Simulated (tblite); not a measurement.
## Run report: C$_{4}$H$_{8}$B$_{2}$, frequency calculation

- system: C$_{4}$H$_{8}$B$_{2}$, SMILES BCBCC#C
- method: GFN2-xTB harmonic vibrations, gas phase (tblite 0.8.0)

It belongs to a series of runs on one base structure; here: constitutional isomer.

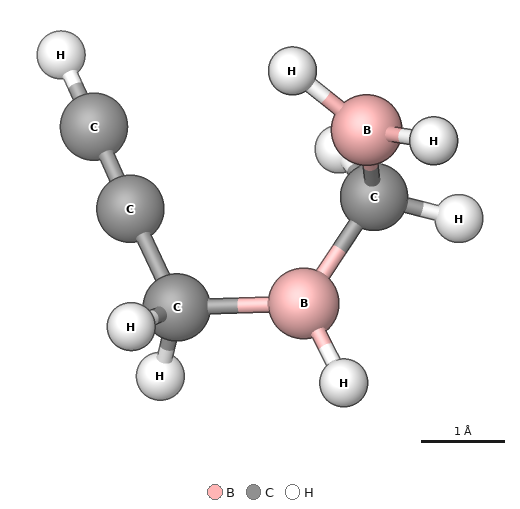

Fig. 1: The structure (ball-and-stick view, seen at a tilt). Bond lengths as drawn: B–C 1.57 to 1.58 Å, B–H 1.17 Å, C–C 1.20 to 1.45 Å and C–H 1.05 to 1.10 Å.

Input file
```
{"job": {"kind": "ir", "xc": "GFN2-xTB", "basis": "xTB"}, "charge": 0, "multiplicity": 1}
B      2.037676    -0.121677     0.212356
C      0.979578    -0.342737    -0.923551
B     -0.187285    -1.167185    -0.271318
C     -1.420261    -0.459345     0.423993
C     -1.435273     0.986847     0.380222
C     -1.434267     2.182253     0.321446
H      1.919995     0.774846     0.953992
H      2.930634    -0.866715     0.342866
H      1.412950    -0.894071    -1.756936
H      0.600207     0.619049    -1.268018
H     -0.158399    -2.340747    -0.266345
H     -1.455722    -0.772534     1.474694
H     -2.352911    -0.828677    -0.018599
H     -1.437600     3.230219     0.283424
```

The first line tells a small driver script what to run in tblite; the rest is the geometry in Å.

Run on 1 CPU thread, shared host.

Launch command:
```bash
OMP_NUM_THREADS=1 python <driver script> task.json out
```

Output
```
mode    cm-1     km/mol
  1      47.2      0.86
  2      70.7      2.38
  3     130.1      0.53
  4     155.3      1.15
  5     226.8      0.45
  6     282.5      1.37
  7     305.2      0.13
  8     503.0      4.68
  9     558.9      2.04
 10     651.9     29.43
 11     657.7     26.68
 12     730.6      0.47
 13     757.3     27.64
 14     776.0     12.64
 15     831.4    123.67
 16     891.2     15.88
 17     958.2     51.18
 18    1003.3     90.21
 19    1036.6     10.86
 20    1073.0    196.02
 21    1080.4     65.47
 22    1107.4     28.80
 23    1169.9    249.95
 24    1199.7     97.87
 25    1246.2     26.52
 26    1413.8     14.10
 27    1463.3      2.15
 28    2295.4     28.78
 29    2610.1    154.74
 30    2633.9    116.44
 31    2666.2    144.96
 32    2908.4     25.32
 33    2933.7     30.28
 34    2986.5     13.85
 35    2997.3     44.41
 36    3399.1      1.23
```

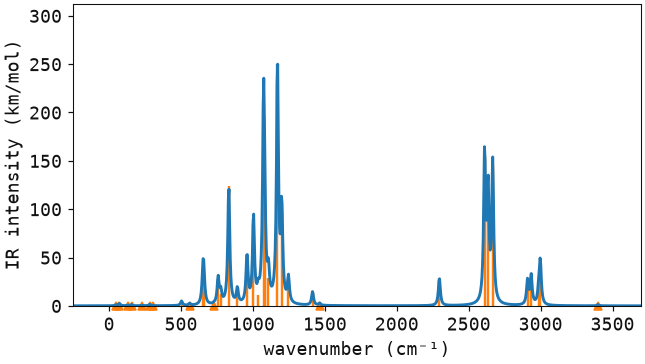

Fig. 2: Harmonic infrared spectrum, unscaled: sticks (degenerate modes added up, dark ones marked on the axis) with a Lorentzian envelope of 16 cm⁻¹ full width, scaled to the tallest stick. 36 modes from 47 to 3399 cm⁻¹, none imaginary. The strongest line is at 1170 cm⁻¹ (250 km/mol).

Key numbers

```csv
quantity,value
outcome,converged
total energy,−408.4028 eV
zero-point energy,65.4150 kcal/mol
peak memory,0.18 GiB
```

Cost: the GFN2-xTB harmonic vibrations run behind this (14 atoms in its input) took 0.3 s of wall time on one thread of Arm Neoverse V1. The machine was shared, so the time is rough.
